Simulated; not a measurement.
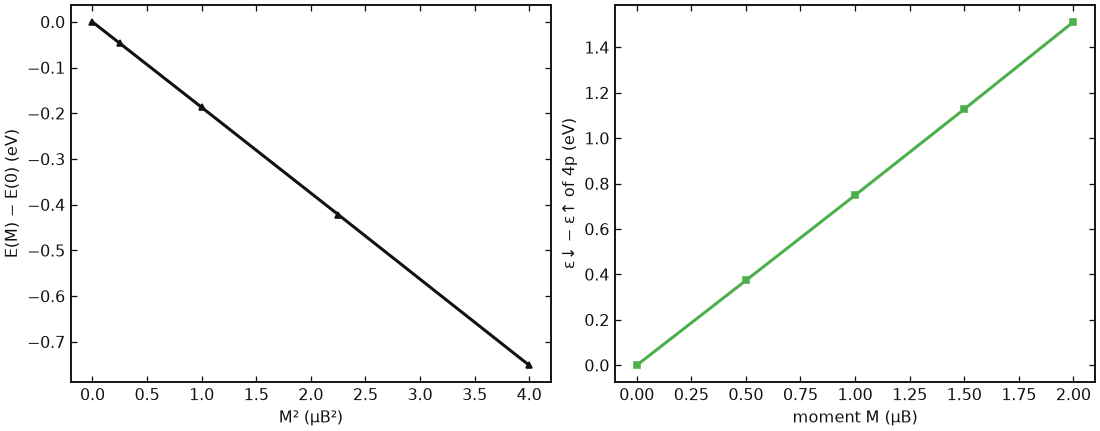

For Se in [Ar] 3d10 4s2 4p4, the spin moment of the 4p shell is fixed at a series of values. Level of theory: scalar-relativistic Kohn-Sham, PBE, spin-polarised, spherical densities, finite nucleus. Computed with the in-house radial solver. The plot shows the energy and the exchange splitting.

Q: What is the spin-polarisation energy, and which exchange integral follows?

A: The energy falls with the moment, to −0.751 eV at M = 2 μB, the largest moment run, in line with Hund's first rule (at fractional spins the functional's fractional-spin error adds to the fall). A fit E = −I M²/4 gives an exchange integral I of about 0.75 eV, and the exchange splitting grows nearly in proportion to M, to 1.51 eV (0.76 eV per μB).

Timing: 5 timed runs behind this took 0.17 to 0.19 s of wall time each (median 0.18 s), on one thread (processor not recorded).
